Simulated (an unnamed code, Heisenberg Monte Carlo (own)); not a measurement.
# From J_ij to an ordering temperature, by hand: 1 ML Co on Ir(111), fcc site, 2 substrate layers, relaxed

The couplings of 1 ML Co on Ir(111), fcc site, 2 substrate layers, relaxed come from one DFT run. What ordering temperature do they give in mean field, and can the program's values be reproduced by hand?

Main program and level: unnamed code; PBEsol; plane-wave spin-polarised DFT, collinear, PAW, exchange couplings from one run's states; PAW set soft_1.

In doubt: couplings from runs with rigid moments are approximate, which bears on exchange couplings and what follows from them.

**1. The structure**

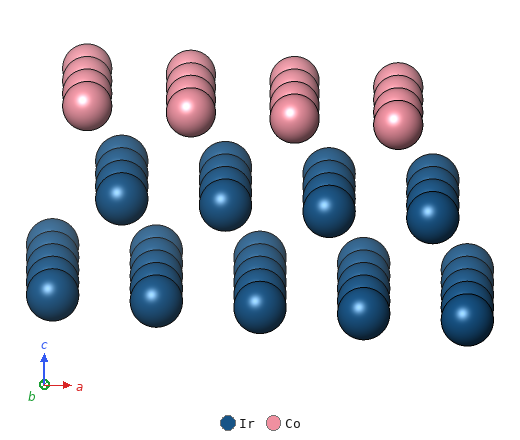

The cell as given, nearly edge on (iridium blue, cobalt pink). 4×4×1 cells are drawn. Some periodic images of atoms are drawn too.

The cell holds 3 atoms: 2 Ir and 1 Co. Cell: a = 2.709 Å, b = 2.709 Å, c = 18.295 Å, α = 90.0°, β = 90.0°, γ = 120.0°. Relaxed from a cell built as: pseudomorphic film on a typed substrate lattice, hard-sphere layer spacings, unrelaxed, 14 A of vacuum. Vacuum lies along c.

**2. What the run gave**

Input file input.yaml:

```yaml
crystal:
  lattice:
    - [2.70906759, 0.0, 0.0]
    - [-1.3545338, 2.34612135, 0.0]
    - [0.0, 0.0, 18.29455]
  atoms:
    - { symbol: Ir, position: [0.0, 0.0, 0.38569639] }
    - { symbol: Ir, position: [0.66666667, 0.33333333, 0.50512559] }
    - { symbol: Co, position: [0.33333333, 0.66666667, 0.61271302], spin: 1.8 }
magnetization:
  spin_polarized: true
kpoints:
  mp_grid: { grid: [16, 16, 1] }
  band_path:
    path:
      - [0.0, 0.0, 0.0]
      - [0.5, -1.3e-09, 0.0]
      - [0.3333333334, 0.333333332, 0.0]
      - [0.0, 0.0, 0.0]
    npoints: 11
hamiltonian:
  xc: pbesol
  pseudopotentials: { kind: paw, paw: { folder: soft_1 }, xc_functional: pbe }
scf:
  occupations: { method: fermi_dirac, width: 0.1 }
  lower_state_search: "off"
output:
  write_bands: true
  eigenstates:
    nscf_kmesh: { grid: [24, 24, 1] }
    top_band: c39
    exchange_couplings: { magnetic: [{ species: Co }] }
checkpoint:
  read: ground.run
```

The run is started by

```console
$ dft run input.yaml --threads 4 --pin off --max-ram 8192MiB --backend cpu --events-out ev --progress --plain --runs-dir out
```

Numbers of over 12 decimals in the logs are rounded to 6 here.

The log of the run:

```text
[...]
k-point 0 ↑: bands = [... 22 lower, 2.0802, 2.9782, 2.9782, 3.5001, 3.8431, 3.8431, 5.0725, 5.1596, ... 2 higher]
  k-point 1 ↑: bands = [... 22 lower, 2.1359, 2.8041, 2.9615, 3.3306, 3.8240, 3.9884, 4.5302, 5.1678, ... 2 higher]
  k-point 2 ↑: bands = [... 22 lower, 2.3324, 2.4964, 2.9416, 3.0502, 3.7385, 3.7870, 4.9547, 5.1836, ... 2 higher]
  k-point 29 ↓: bands = [... 22 lower, 3.6674, 4.2003, 4.9937, 5.1484, 5.4520, 9.0489, 10.1241, 10.9585, ... 2 higher]
[key lines of the parts left out:]
SCF converged after 3 iterations
Magnetization: 1.7811 μB (26.3906 up, 24.6094 down)
Free energy (F): -28691.607689 eV
Fermi energy:    4.576653 eV
```

Run time: 4.2 min. Hardware: 4 threads of Arm Neoverse V1, shared host; peak memory 2 GiB.

This run about the ferromagnetic state, at constrained moments, gave the couplings below. The convention is E = −Σ J_ij e_i·e_j over ordered pairs of unit vectors, so every pair counts twice and J > 0 favours parallel moments. The Co atoms that carry the moments see the same couplings, so one of them stands for all; s is +1 for neighbours whose moment is parallel in this state and −1 for opposed ones.

```tsv
distance (Å)	neighbours z	s	J (meV)
2.71	6	+1	15.7
4.69	6	+1	1.56
```

Shells beyond 4.69 Å are left out: from this cut on the running sum stays, over the next shells, within 2.5 % of the sum out to 7.2 Å, so closeness to the program's value is partly built in; the exercise shows the formula.

**3. Mean-field temperature**

Replace the neighbours of one spin by their thermal mean, ⟨e_j⟩ = s_j m ẑ. Since each pair enters the energy twice, the spin feels E = −h e_z with h = 2 J₀ m and J₀ = Σ z s J. A classical unit vector in this field has m = L(h/k_BT), and the Langevin function starts as L(x) ≈ x/3. A solution with m ≠ 0 first appears where 2 J₀/(3 k_BT) = 1.

| distance (Å) | z × s × J | term (meV) | running J₀ (meV) | 2 J₀/3k_B (K) |
| --- | --- | --- | --- | --- |
| 2.71 | 6 × (+1) × (15.7) | 94.2 | 94.2 | 729 |
| 4.69 | 6 × (+1) × (1.56) | 9.36 | 104 | 801 |

With k_B = 0.08617 meV/K: T = 2 × 103.6 / (3 × 0.08617) = 801 K. The program, summing all shells, gives 815 K.

**4. Spin waves**

A small precession e_i ∝ exp(iq·R_i) about the ferromagnet obeys ħω(q) = (2g/μ)[J(0) − J(q)], without damping, with g = 2, μ = 1.767 the moment in Bohr magnetons that a rotation carries, and J(q) = Σ J cos(q·R). At the point K, q = (0.333, 0.333, 0.000) in fractions of the reciprocal vectors:

| distance (Å) | z | Σ cos(q·R) | (z − Σ cos) × J (meV) |
| --- | --- | --- | --- |
| 2.71 | 6 | -3.00 | 141 |
| 4.69 | 6 | 6.00 | 1.2e-6 |

The sum is 141 meV, so ħω = 4 × 141.3 / 1.767 = 320 meV. The program's branch has 326 meV there.

**5. Energies of other orders**

The energy of a collinear order is −Σ z s J a spin, with the signs s of that order. Summed by program over every pair out to 7.2 Å, against the free energies of self-consistent runs at a smearing of 0.1 eV (meV a magnetic atom, above «ferro +»; q in fractions of the reciprocal vectors of the smallest cell):

| typed order | from the couplings | self-consistent | largest moment (μB) |
| --- | --- | --- | --- |
| antiferro q=(0,1/2,0) +− | 139 | 134 | 1.49 |

**6. Results**

```json
{"J₀ from the table": "104 meV", "mean-field temperature by hand": "801 K", "mean-field temperature of the program": "815 K", "magnon at K, by hand and by the program": "320 and 326 meV"}
```

**Reading.** The table gives J₀ = 104 meV and a mean-field temperature of 801 K, 1.7 % from the program's value. Summed by distance, the neighbours at 2.71 Å support the order most, with 94.2 meV. The couplings miss the energies of the other orders by up to 4 %; leaving out the last 1 Å of pairs moves the sums by up to 0.907 meV.

What this leaves open: Isotropic couplings in fewer than three dimensions give no order above 0 K, so the mean-field number is a scale of the couplings and no transition. Couplings at another state differ pair by pair by 20 % of their summed size (both at constrained moments), so a Heisenberg model is only rough here. In sibling runs with other settings (the kind of rotation; 1 of 1 at rigid moments) this order has 764 K in mean field. This exercise is set only for crystals whose listed pairs give the program's mean-field value within 4 %, so that agreement is no test of the method. Temperatures are for classical spins of fixed length. The program's own search for lower states was off in the run that this rests on.

[Logs and program files are shortened in this print: banners, set-up blocks, solver, clock and traceback lines can be left out without a mark of their own.]

[Logs are printed without paths, hosts, clocks, repeated set-up lines and the standing remarks that a program may print on its own settings, such as how far it seeks lower states.]

[Hosts, paths, dates, database ids (printed as entryN), source tags and the programs' standing remarks are cut or masked in the printed files.]

[Where a cell is said to come from a database of computed structures, the database is the Materials Project.]
